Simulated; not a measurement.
# Mg2V2Bi: relaxing a made-up structure

This structure for Mg2V2Bi is made up. Its elements were placed in a known structure type with a cell scaled to their sizes. What cell does the guess relax to, and how far off was it?

Main program and level: unnamed code; DFT, PBEsol, plane-wave PAW, files of the set soft_1, scalar-relativistic, ferromagnetic start, cell and ions relaxed at zero pressure; PAW set soft_1, in the first sound run; inputs show where later runs differ.

### 1. The structure

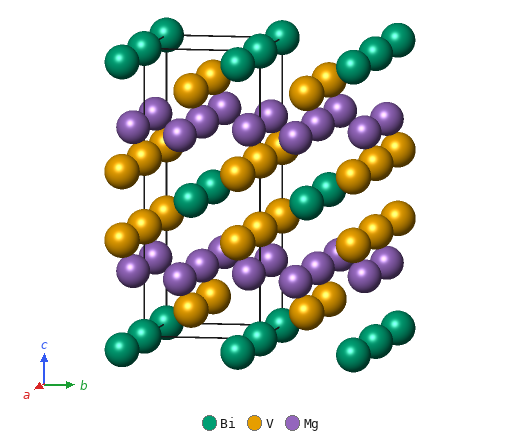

Start, viewed slightly off an axis; bismuth teal, vanadium orange, magnesium purple. 2×2×1 cells are drawn. This picture shows the conventional cell, with its axes. Some periodic images of atoms are drawn too.

### 2. Relaxation of the guess

The guessed cell has no reason to be at equilibrium. It is relaxed with the atoms, within the space group of the guess.

File input.yaml:

```yaml
crystal:
  lattice:
    - [-2.0965, 2.0965, 5.156]
    - [2.0965, -2.0965, 5.156]
    - [2.0965, 2.0965, -5.156]
  atoms:
    - { symbol: Bi, position: [0.0, 0.0, 0.0] }
    - { symbol: V, position: [0.6191, 0.6191, 0.0], spin: 2.0 }
    - { symbol: V, position: [0.3809, 0.3809, 0.0], spin: 2.0 }
    - { symbol: Mg, position: [0.25, 0.75, 0.5] }
    - { symbol: Mg, position: [0.75, 0.25, 0.5] }
magnetization:
  spin_polarized: true
kpoints:
  mp_grid: { grid: [9, 9, 9] }
scf:
  occupations: { method: fermi_dirac, width: 0.05 }
hamiltonian:
  xc: pbesol
  pseudopotentials: { kind: paw, paw: { folder: soft_1 }, xc_functional: pbe }
relax:
  f_tol: 0.015
  max_steps: 70
  cell: {}
output:
  forces: true
  stress: true
```

Command:

```sh
dft run input.yaml --threads 4 --pin off --max-ram 8192MiB --backend cpu --events-out ev --progress --plain --runs-dir out
```

Numbers of over 12 decimals in the logs are rounded to 6 here.

The program printed:

```text
basis.fft_grid_basis auto: the FFT boxes are laid along the combinations [[1, 0, 1], [0, 1, 1], [0, 0, 1]] of the cell's own vectors, 4.193, 4.193 and 5.948 Å long. The dense box has 30×30×40 points. Along the cell's own vectors, as sized, it would have 40×40×40, 1.78 times as many. Of the 16 symmetry operations that the crystal satisfies within crystal.symmetry.tolerance (time reversal apart; of a slab, those that k [...]
Engine: dft, x86_64-unknown-linux-gnu
Pseudopotentials: kind: paw
Pseudopotential: Bi, paw, valence charge 15, recommended cutoff 420 eV (normal), soft_1/Bi.paw
Pseudopotential: V, paw, valence charge 13, recommended cutoff 420 eV (normal), soft_1/V.paw
Pseudopotential: Mg, paw, valence charge 10, recommended cutoff 420 eV (normal), soft_1/Mg.paw
Functional definition: PBEsol
  exchange = pbesol_x
  correlation = pbesol_c
Crystal: 5 atoms, lattice volume = 90.649 Å³
Basis set: ecut = 420 eV, 1717 PW (Γ), FFT grids on a1+a3, a2+a3, a3, exchange–correlation on 60×60×80 points (8 copies of the dense FFT grid, shifted against one another)
Bands: 39, of which v1, the nominal top of the filled ones, is band 31 counted from 1 (30 counted from 0)
Symmetry: 16 space group operations
Space group: I4/mmm (ITA 139), of the structure as read, at distance tolerance 4.5e-5 Å
Magnetic group: BNS 139.531 (UNI 1191), of the structure as read, at distance tolerance 4.5e-5 Å
k-points: 75 of 729
Non-local potential: Bi, projectors of the file, l = 0: 2, l = 1: 2, l = 2: 2, l = 3: 1
Non-local potential: V, projectors of the file, l = 0: 3, l = 1: 2, l = 2: 3, l = 3: 1
Non-local potential: Mg, projectors of the file, l = 0: 3, l = 1: 2, l = 2: 1
PAW form: soft (Blöchl's): semilocal exchange-correlation on the pseudo side does not see the compensation charge
PAW frozen core: Bi, regenerated for the run's functional, and the local potential with it (the file was generated under x = pbe(κ = 0.804, μ = 0.219515), c = pbe(β = 0.066725))
PAW frozen core: V, regenerated for the run's functional, and the local potential with it (the file was generated under x = pbe(κ = 0.804, μ = 0.219515), c = pbe(β = 0.066725))
PAW frozen core: Mg, regenerated for the run's functional, and the local potential with it (the file was generated under x = pbe(κ = 0.804, μ = 0.219515), c = pbe(β = 0.066725))
PAW one-centre angular grid: Bi, 590 points (default); XC on 64 Gauss nodes
PAW one-centre angular grid: V, 590 points (default); XC on 64 Gauss nodes
PAW one-centre angular grid: Mg, 110 points (default); XC on 64 Gauss nodes
Initial density: superposition of atomic densities (chi_scale 0.1, normalization cell, long waves kept (reshape's long-wave potential 0.01 eV rms))
Starting moments: Σ|m| = 4 μB on 2 of 5 sites
Initial wavefunctions: pseudopotential atomic-orbital guess
Functional: x = pbesol(κ = 0.804, μ = 0.123457), c = pbesol(β = 0.046)
SCF iter   1: F=—  HF=-21832.265310 eV  |F-HF|=—  |Δ(HF+E_count)|=         —  Δρ=3.24e-2 (↑2.96e-2 ↓3.24e-2)  dr2=8.01e0  dr2_m=1.12e-1  M=3.845 μB ∫|m|=3.979 μB  β_m=0.30  ethr=3.10e-3  ⟨swp⟩=6.1  Hψ=24200  notcnv=0
Mixer restart at iter 1: flushing history
preconditioner: auto → Kerker (q_TF=auto, 2.554 Å⁻¹)  [metal: Δε(μ)=0.004 eV  Ē_g=10.345 eV  σ=0.050 eV  W_gap=0.02  n_scr=32 (ndim 8)  ℏωp=21.0 eV  f_vac=0.000  D(μ)=5.89/eV (n_scr^D=76)]
spin=Collinear: Kerker preconditioning applied to the charge; magnetization (m = ρ↑ − ρ↓) channel mixes plain (no charge-response kernel on spin).
SCF iter   2: F=—  HF=-21833.192870 eV  |F-HF|=—  |Δ(HF+E_count)|=   9.28e-1  Δρ=2.47e-2 (↑2.18e-2 ↓2.47e-2)  dr2=5.05e0  dr2_m=7.39e-2  M=3.858 μB ∫|m|=3.996 μB  β_m=0.65  ethr=3.10e-3  ⟨swp⟩=2.0  Hψ=8516  notcnv=0  defer=137
SCF iter   3: F=—  HF=-21833.242384 eV  |F-HF|=—  |Δ(HF+E_count)|=   4.95e-2  Δρ=5.16e-3 (↑4.82e-3 ↓5.16e-3)  dr2=2.71e-1  dr2_m=2.04e-3  M=4.001 μB ∫|m|=4.136 μB  β_m=0.69  ethr=3.10e-3  ⟨swp⟩=3.1  Hψ=10223  notcnv=0  defer=137
SCF iter   4: F=—  HF=-21833.091051 eV  |F-HF|=—  |Δ(HF+E_count)|=         —  Δρ=7.27e-3 (↑7.27e-3 ↓4.57e-3)  dr2=1.25e-1  dr2_m=3.05e-3  M=3.997 μB ∫|m|=4.129 μB  β_m=0.69  ethr=4.45e-4  ⟨swp⟩=3.2  Hψ=9971  notcnv=0  defer=107
Mixer restart at iter 4: flushing history
SCF iter   5: F=—  HF=-21833.238194 eV  |F-HF|=—  |Δ(HF+E_count)|=         —  Δρ=3.60e-3 (↑2.60e-3 ↓3.60e-3)  dr2=1.20e-2  dr2_m=6.54e-3  M=4.117 μB ∫|m|=4.253 μB  β_m=0.69  ethr=2.05e-4  ⟨swp⟩=2.6  Hψ=10250  notcnv=0  defer=107
Mixer restart at iter 5: flushing history
SCF iter   6: F=—  HF=-21833.239465 eV  |F-HF|=—  |Δ(HF+E_count)|=   1.27e-3  Δρ=1.97e-3 (↑1.03e-3 ↓1.97e-3)  dr2=1.44e-2  dr2_m=3.87e-4  M=4.091 μB ∫|m|=4.229 μB  β_m=0.83  ethr=1.97e-5  ⟨swp⟩=2.0  Hψ=10231  notcnv=0  defer=110
SCF iter   7: F=—  HF=-21833.240855 eV  |F-HF|=—  |Δ(HF+E_count)|=   1.39e-3  Δρ=1.89e-3 (↑1.89e-3 ↓1.26e-3)  dr2=1.68e-3  dr2_m=1.64e-3  M=4.143 μB ∫|m|=4.282 μB  β_m=0.91  ethr=1.97e-5  ⟨swp⟩=2.0  Hψ=8303  notcnv=0  defer=110
SCF iter   8: F=—  HF=-21833.239488 eV  |F-HF|=—  |Δ(HF+E_count)|=   1.37e-3  Δρ=1.48e-3 (↑1.48e-3 ↓2.84e-4)  dr2=2.21e-3  dr2_m=4.76e-4  M=4.170 μB ∫|m|=4.311 μB  β_m=0.95  ethr=2.76e-6  ⟨swp⟩=2.0  Hψ=10479  notcnv=0  defer=111
SCF iter   9: F=—  HF=-21833.240155 eV  |F-HF|=—  |Δ(HF+E_count)|=   6.67e-4  Δρ=2.55e-4 (↑2.55e-4 ↓1.95e-4)  dr2=2.23e-5  dr2_m=3.81e-5  M=4.166 μB ∫|m|=4.307 μB  β_m=0.98  ethr=2.76e-6  ⟨swp⟩=2.0  Hψ=8068  notcnv=0  defer=112
SCF iter  10: F=—  HF=-21833.240150 eV  |F-HF|=—  |Δ(HF+E_count)|=   4.48e-6  Δρ=6.33e-5 (↑6.33e-5 ↓2.87e-5)  dr2=2.58e-6  dr2_m=1.53e-6  M=4.173 μB ∫|m|=4.315 μB  β_m=0.99  ethr=3.65e-8  ⟨swp⟩=2.0  Hψ=9732  notcnv=0  defer=112
SCF iter  11: F=—  HF=-21833.240151 eV  |F-HF|=—  |Δ(HF+E_count)|=   9.85e-7  Δρ=2.81e-5 (↑2.81e-5 ↓1.62e-5)  dr2=2.18e-7  dr2_m=3.88e-7  M=4.176 μB ∫|m|=4.318 μB  β_m=0.99  ethr=4.23e-9  ⟨swp⟩=2.0  Hψ=7852  notcnv=0  defer=112
SCF iter  12: F=—  HF=-21833.240151 eV  |F-HF|=—  |Δ(HF+E_count)|=   2.11e-8  Δρ=8.98e-6 (↑8.98e-6 ↓5.81e-6)  dr2=3.13e-8  dr2_m=3.85e-8  M=4.177 μB ∫|m|=4.320 μB  β_m=1.00  ethr=3.57e-10  ⟨swp⟩=2.0  Hψ=9584  notcnv=0  defer=112
SCF iter  13: F=-21833.240151 eV  HF=-21833.240151 eV  |F-HF|=7.32e-9  |Δ(HF+E_count)|=   4.02e-9  Δρ=1.57e-6 (↑1.57e-6 ↓9.54e-7)  dr2=9.50e-9  dr2_m=1.77e-10  M=4.178 μB ∫|m|=4.320 μB  ethr=5.13e-11  ⟨swp⟩=2.0  Hψ=18216  notcnv=0
SCF 1 converged in 13 iterations: F = -21833.240151 eV  dr2 = 9.50e-9
  greatest PAW one-centre occupation: 1.000 electrons in one spin orbital (limit 2), on the Mg atom at site 4 (counted from 0), in its partial waves of l = 0
[...]
relax step  11: F+E_penalty+E_count = -21836.64777778 eV  Δ(F+E_penalty+E_count) = -5.353e-6 eV  max|allowed force component| = 7.970e-5 eV/Å  Δτ_max = 0.0006 Å  P = +0.001 GPa  Ω = 103.260 Å³  energy of the carried Pulay correction = -2.911e-3 eV  (8 SCF iters, dr2 threshold 3.05e-8 eV, accepted)
relax step  12: F+E_penalty+E_count = -21836.67243723 eV  Δ(F+E_penalty+E_count) = -2.466e-2 eV  max|allowed force component| = 6.923e-2 eV/Å  Δτ_max = 0.0000 Å  P = +0.308 GPa  Ω = 103.260 Å³  stress off target by 7.00e-1 GPa  SCF on the basis re-selected at this cell (its energy is not comparable with the rows above)  (10 SCF iters)
relax step  13: F+E_penalty+E_count = -21836.67438637 eV  Δ(F+E_penalty+E_count) = -1.949e-3 eV  max|allowed force component| = 2.450e-2 eV/Å  Δτ_max = 0.0048 Å  P = +0.041 GPa  Ω = 103.820 Å³  energy of the carried Pulay correction = -2.350e-4 eV  (7 SCF iters, dr2 threshold 5.00e-7 eV, accepted)
relax step  14: F+E_penalty+E_count = -21836.67444266 eV  Δ(F+E_penalty+E_count) = -5.629e-5 eV  max|allowed force component| = 2.469e-4 eV/Å  Δτ_max = 0.0013 Å  P = +0.002 GPa  Ω = 103.935 Å³  energy of the carried Pulay correction = -2.847e-4 eV  (6 SCF iters, dr2 threshold 3.75e-8 eV, accepted)
Basis set: ecut = 420 eV, 2033 PW (Γ), FFT grids on a1+a3, a2+a3, a3, exchange–correlation on 60×60×96 points (8 copies of the dense FFT grid, shifted against one another)
iter 1 solved again at ethr=6.83e-9 eV; its pass at ethr=3.10e-3 eV (dr2=4.17e-6 eV) is discarded
SCF iter   1: F=—  HF=-21836.674794 eV  |F-HF|=—  |Δ(HF+E_count)|=         —  Δρ=1.22e-4 (↑1.22e-4 ↓1.22e-4)  dr2=1.35e-6  dr2_m=7.66e-11  M=0.000 μB ∫|m|=0.000 μB  β_m=0.65  ethr=6.83e-9  ⟨swp⟩=3.3  Hψ=41764  notcnv=0
preconditioner: auto → Kerker (q_TF=auto, 1.875 Å⁻¹)  [metal: Δε(μ)=0.031 eV  Ē_g=5.403 eV  σ=0.050 eV  W_gap=0.15  n_scr=10 (ndim 8)  ℏωp=15.9 eV  f_vac=0.000  D(μ)=3.38/eV (n_scr^D=32)]
spin=Collinear: Kerker preconditioning applied to the charge; magnetization (m = ρ↑ − ρ↓) channel mixes plain (no charge-response kernel on spin).
SCF iter   2: F=—  HF=-21836.674737 eV  |F-HF|=—  |Δ(HF+E_count)|=   5.73e-5  Δρ=4.33e-5 (↑4.33e-5 ↓4.33e-5)  dr2=1.67e-7  dr2_m=2.72e-11  M=0.000 μB ∫|m|=0.000 μB  β_m=0.64  ethr=2.21e-9  ⟨swp⟩=1.0  Hψ=5850  notcnv=0
SCF iter   3: F=—  HF=-21836.674728 eV  |F-HF|=—  |Δ(HF+E_count)|=   8.35e-6  Δρ=1.98e-6 (↑1.98e-6 ↓1.98e-6)  dr2=2.70e-9  dr2_m=2.60e-12  M=0.000 μB ∫|m|=0.000 μB  β_m=0.63  ethr=2.74e-10  ⟨swp⟩=2.0  Hψ=7195  notcnv=0
SCF iter   4: F=—  HF=-21836.674729 eV  |F-HF|=—  |Δ(HF+E_count)|=   5.12e-7  Δρ=7.94e-7 (↑7.94e-7 ↓7.31e-7)  dr2=4.62e-9  dr2_m=1.70e-12  M=0.000 μB ∫|m|=0.000 μB  β_m=0.63  ethr=4.42e-12  ⟨swp⟩=2.0  Hψ=10008  notcnv=0
SCF iter   5: F=—  HF=-21836.674729 eV  |F-HF|=—  |Δ(HF+E_count)|=   7.03e-9  Δρ=4.73e-7 (↑4.73e-7 ↓4.72e-7)  dr2=8.39e-10  dr2_m=1.37e-14  M=-0.000 μB ∫|m|=0.000 μB  β_m=0.81  ethr=4.42e-12  ⟨swp⟩=2.1  Hψ=10297  notcnv=0
SCF iter   6: F=—  HF=-21836.674729 eV  |F-HF|=—  |Δ(HF+E_count)|=  1.49e-10  Δρ=1.13e-7 (↑1.08e-7 ↓1.13e-7)  dr2=2.58e-11  dr2_m=3.00e-14  M=0.000 μB ∫|m|=0.000 μB  β_m=0.80  ethr=1.38e-12  ⟨swp⟩=2.0  Hψ=7032  notcnv=0
SCF iter   7: F=—  HF=-21836.674729 eV  |F-HF|=—  |Δ(HF+E_count)|=  5.82e-11  Δρ=3.33e-8 (↑2.88e-8 ↓3.33e-8)  dr2=2.98e-12  dr2_m=1.07e-14  M=0.000 μB ∫|m|=0.000 μB  β_m=0.90  ethr=1.00e-12  ⟨swp⟩=1.4  Hψ=5918  notcnv=0
SCF iter   8: F=-21836.674729 eV  HF=-21836.674729 eV  |F-HF|=1.09e-11  |Δ(HF+E_count)|=  7.28e-12  Δρ=4.47e-8 (↑4.23e-8 ↓4.47e-8)  dr2=1.53e-11  dr2_m=1.67e-15  M=0.000 μB ∫|m|=0.000 μB  ethr=1.00e-12  ⟨swp⟩=2.0  Hψ=16282  notcnv=0
the starting moments were not kept: the SCF closed with an absolute magnetisation of 1.6e-7 μB, where they sum to 4 μB in size (2 sites). That is at most 0.1 of that sum. Measured as dr2_m measures the in/out step, that magnetisation stands 8.7e-15 eV from none, at or under the dr2_threshold of 5.0e-11 eV: it is no larger than a step whose dr2_m would equal this threshold.
SCF 15 converged in 8 iterations: F = -21836.674729 eV  dr2 = 1.53e-11
relax step  15: F+E_penalty+E_count = -21836.67472898 eV  Δ(F+E_penalty+E_count) = -2.863e-4 eV  max|allowed force component| = 1.089e-3 eV/Å  Δτ_max = 0.0000 Å  P = +0.000 GPa  Ω = 103.935 Å³  stress off target by 1.31e-2 GPa  SCF on the basis re-selected at this cell (its energy is not comparable with the rows above)  (8 SCF iters)
basis re-selected at this cell: Δ(F+E_penalty+E_count) = -2.863e-4 eV, ΔP = -0.001 GPa vs the last step (what re-selecting the basis moved, of the pressure what is left beyond the Pulay correction that the steps carried, after the strain that the cell walked since its last selection, with what the two solves' SCF thresholds leave and, on support functions, any second-order correction that the steps lacked; it is no measure of the basis error at this ecutwfc). The dense FFT grid was sized anew with the basis: this SCF ran on 30×30×48 points, the steps before it on 30×30×45, so part of this shift can come from that change (see relax.cell in the input reference). [rest of the remark cut]
SCF converged after 8 iterations
Magnetization: 0.0000 μB (30.5000 up, 30.5000 down)
Absolute magnetization: 0.0000 μB (∫|ρ↑−ρ↓|, with the PAW one-centre terms)
Spin contamination: 0.0000 ħ² per cell (⟨S²⟩ above its minimum at these occupations)
Per-site moments (μB) at R_I (Å): [(-1.654875245951258e-9, 1.259122), (4.3347026148035153e-8, 0.716451), (4.334702606160106e-8, 0.716451), (-6.987131509714399e-10, 1.207088), (-6.987130192603132e-10, 1.207088)]
Free energy (F): -21836.674729 eV
Harris-Foulkes:  -21836.674729 eV  (|F-HF|=1.09e-11)
Internal energy: -21836.647100 eV  (E = F + TS)
E sigma→0 (E₀):  -21836.660914 eV
Entropy (-TS):   -0.027629 eV (-5.526 meV/atom)
Fermi energy:    10.382993 eV
--- Per-component energies (eV) ---
  E_band       = -1175.232896
  E_kinetic    = 993.538014
  E_local      = -7580.476473  (includes V_loc(G=0)·N_el)
  E_nonlocal   = 989.337756
  E_hartree    = 2868.799535
  E_xc         = -427.797280
  E_vxc        = -484.775401  (∫ρ·V_xc dr)
  E_paw        = -13303.095950  (= ΣΔE_a)
  E_vpaw       = -830.457507  (= ΣTr[D̂ρ^β])
  E_aug_tail   = 0.001888  (compensation charges beyond the density's cutoff)
  E_ewald      = -5377.461469
  E_core_change = 0.506878  (= ΣΔE_core)
  E_smearing   = -0.027629  (= −TS)
  E_closure    = -0.000000  (closes the sum)
  Σ components = -21836.674729   (vs F -21836.674729, Δ=0.00e0)
--- Forces (eV/Å), atoms counted from 1 ---
  atom   1  Bi     0.00000000     0.00000000     0.00000000
  atom   2  V     -0.00000000     0.00000000    -0.00108882
  atom   3  V      0.00000000    -0.00000000     0.00108882
  atom   4  Mg     0.00000000     0.00000000     0.00000000
  atom   5  Mg    -0.00000000    -0.00000000     0.00000000
  max |Σ_I F_I| component: 1.04e-17 eV/Å
--- Stress (GPa, compression-positive) ---
       -0.006125       0.000000       0.000000
        0.000000      -0.006125      -0.000000
       -0.000000       0.000000       0.013096
  P = ⅓ Tr σ = 0.0003 GPa (0.003 kbar)
--- Relaxed structure (13 steps of the walk, 12 accepted, 2 SCFs on fresh bases) ---
  F+E_penalty+E_count = -21836.67472898 eV   max|allowed force component| = 1.089e-3 eV/Å   (the final SCF, on the basis selected at the relaxed cell)
  cell:  # Å, volume = 103.9348 Å³
    - [-2.069188, 2.069188, 6.068771]
    - [2.069188, -2.069188, 6.068771]
    - [2.069188, 2.069188, -6.068771]
  atoms:
    - { symbol: Bi, position: [2.842981647013969e-18, 2.842981647013969e-18, 0] }
    - { symbol: V, position: [0.571549, 0.571549, 0] }
    - { symbol: V, position: [0.428451, 0.428451, 0] }
    - { symbol: Mg, position: [0.25, 0.75, 0.5] }
    - { symbol: Mg, position: [0.75, 0.25, 0.5] }
```

It took 1.8 min on 4 threads of Intel Xeon 6975P-C (Granite Rapids), shared host; peak memory 0.9 GiB.

Relaxation path:

```csv
step,energy less that of the first step (eV),largest force component (eV/Å),pressure (GPa),volume (Å³)
1,0.0000,3.0814,13.06,90.65
2,-1.1131,2.4474,2.55,101.37
3,-2.4713,3.9873,-1.97,103.45
4,-1.9212,15.1804,12.71,102.86
5,-2.8883,3.3434,-2.36,104.34
6,-3.2486,1.2731,1.05,104.40
7,-3.3629,0.3453,-0.86,104.76
8,-3.3949,0.4203,-0.17,104.00
9,-3.4070,0.0910,0.23,102.77
10,-3.4076,0.0221,0.04,103.17
11,-3.4076,0.0001,0.00,103.26
12*,-3.4323,0.0692,0.31,103.26
13,-3.4342,0.0245,0.04,103.82
14,-3.4343,0.0002,0.00,103.93
15*,-3.4346,0.0011,0.00,103.93
```

Relaxation steps marked * repeat the geometry before them on a plane-wave basis chosen anew for their cell, so energy and pressure can jump there. Relaxation step 4 was tried and not accepted.

The run keeps the 16 symmetry operations that it works with, so distortions that break them were not tested.

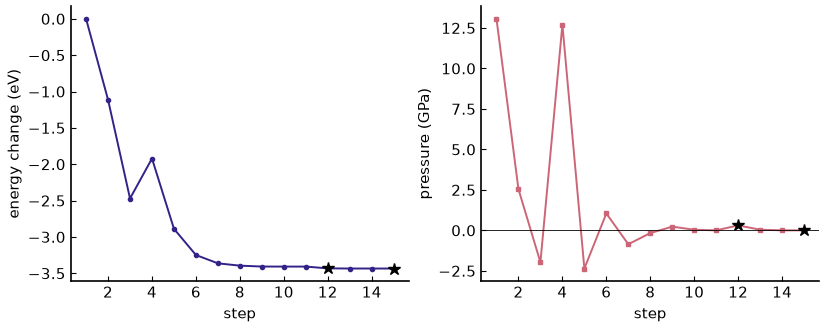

Energy and pressure along the relaxation. Stars mark steps on a basis chosen anew.

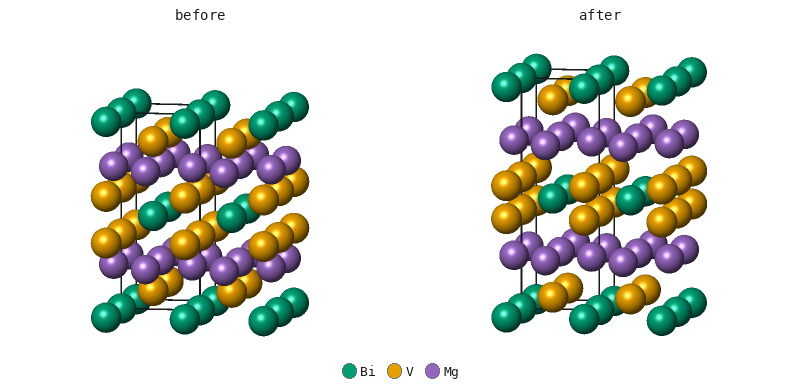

The structure before and after the relaxation, drawn at the same scale.

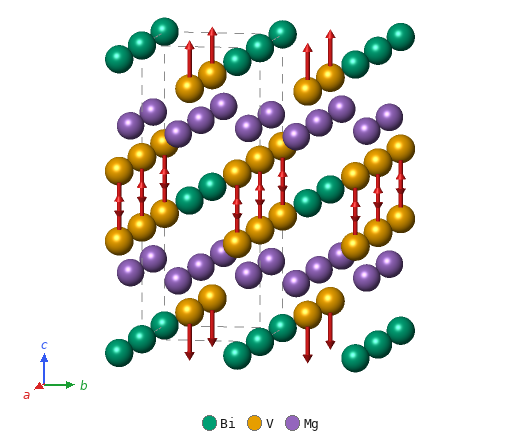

Displacements in the relaxation, exaggerated, measured against the changing cell; the longest in the cell stands for 0.58 Å. 2×2×1 conventional cells are drawn. Some periodic images of atoms are drawn too.

```csv
cell as run,before,after,change
a (Å),5.948,6.737,+13.3 %
b (Å),5.948,6.737,+13.3 %
c (Å),5.948,6.737,+13.3 %
α (°),138.72,144.23,+4.0 %
β (°),138.72,144.23,+4.0 %
γ (°),59.80,51.49,-13.9 %
volume (Å³/atom),18.13,20.79,+14.7 %
```

The atoms that moved most (Å, as changes of fractional coordinates times the final cell):

```csv
atom,dx,dy,dz,length
V2,0.000,0.000,-0.577,0.577
V3,0.000,0.000,0.577,0.577
```

Final coordinates:

```xyz
5
Lattice="-2.0692 2.0692 6.0688 2.0692 -2.0692 6.0688 2.0692 2.0692 -6.0688" Properties=species:S:1:pos:R:3 pbc="T T T"
Bi    0.0000    0.0000    0.0000
V     0.0000    0.0000    6.9372
V     0.0000    0.0000    5.2003
Mg    2.0692    0.0000    3.0344
Mg    0.0000    2.0692    3.0344
```

This step gave:

```yaml
free_energy: -21836.6747 eV
energy_at_zero_smearing: -21836.6609 eV
smearing_term_ts: 0.02763 eV
fermi_energy: 10.38 eV
electrons: 61
symmetry_operations: 16
pressure: 2.82e-4 GPa
```

The shortest distance of each pair, which need not be the same contact before and after:

```csv
pair,guess (Å),relaxed (Å)
V–V,2.456,1.737
Mg–Mg,2.965,2.926
Mg–V,2.493,2.995
Bi–V,3.209,3.052
Bi–Mg,3.323,3.673
```

The relaxation ends with a largest force component of 0.0011 eV/Å and a pressure of 0.00 GPa. No moment survives the cycle: this start ends non-magnetic.

(Part 1 of 2 ends here.)

[Logs are printed without paths, hosts, clocks, repeated set-up lines and the standing remarks that a program may print on its own settings, such as how far it seeks lower states.]

[Hosts, paths, dates, database ids (printed as entryN), source tags and the programs' standing remarks are cut or masked in the printed files.]
